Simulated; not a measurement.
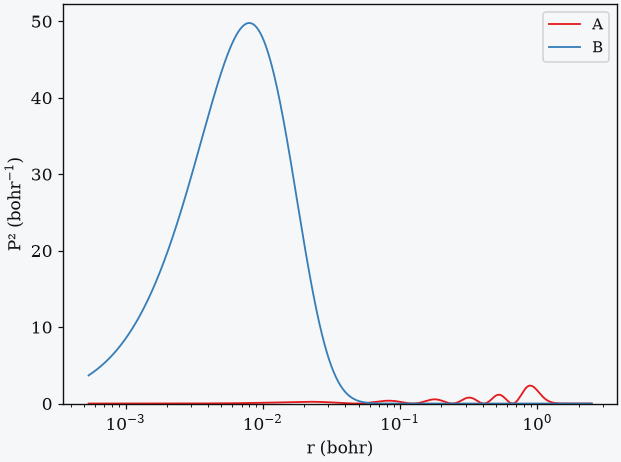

The Np⁸³⁺ ion; electrons: [He] 2s2 2p5 7p1 (2p1/2: 2, 2p3/2: 3, 7p1/2: 1). The calculation used the in-house radial solver at this level: Dirac Kohn-Sham, BLYP, spin-unpolarised, spherical densities, finite nucleus.

The plot shows the radial probability densities P² (large components) of 7p1/2 and 1s.

Question: Which curve belongs to which orbital?

Answer: A is 7p1/2; B is 1s. 1s: outer maximum at 0.00797 bohr, ⟨r⟩ = 0.0134 bohr, 0 nodes, eigenvalue −128.1 keV; 7p1/2: outer maximum at 0.887 bohr, ⟨r⟩ = 0.798 bohr, 5 nodes, eigenvalue −2103 eV.

The run behind this needed 0.16 s of wall time on one thread (processor not recorded).
